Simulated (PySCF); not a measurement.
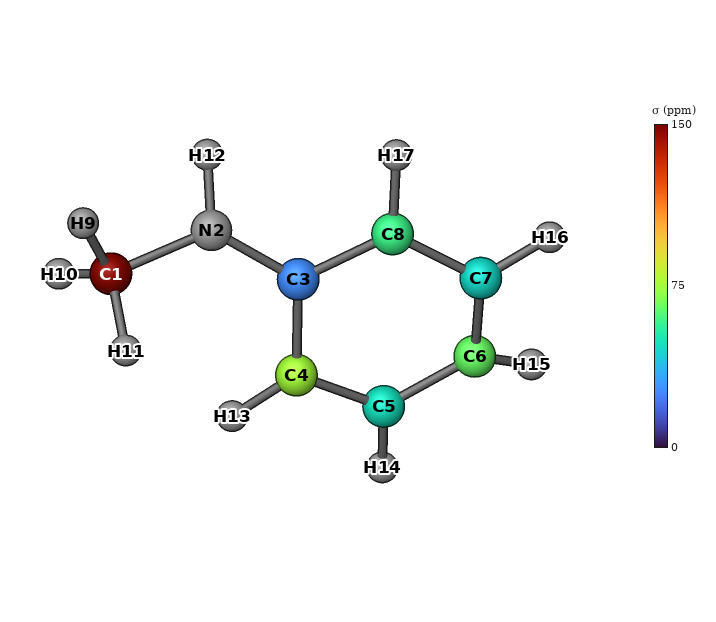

Atoms are coloured by their isotropic NMR shieldings (C only, the others grey). Geometry: a frame of a GFN2-xTB molecular-dynamics simulation, not a minimum. Level of theory: GIAO PBE0/pcSseg-1 NMR shielding, non-relativistic, gas phase (PySCF 2.14.0).

Which C atom is the most shielded (lowest chemical shift)?

Answer. C1 (147.4 ppm).

Which C atom is the least shielded (highest chemical shift)?

Answer. C3 (27.0 ppm).

How wide is the range of C shifts?

Answer. 120.4 ppm.

Give the isotropic NMR shieldings of the C atoms atom by atom.

```tsv
atom	σ (ppm)
C1	147.4
C3	27.0
C4	75.2
C5	48.3
C6	65.3
C7	45.8
C8	58.7
```

Time and hardware: the PBE0/pcSseg-1 NMR shielding run behind this (17 atoms in its input) took 73 s of wall time on one thread (processor not recorded).
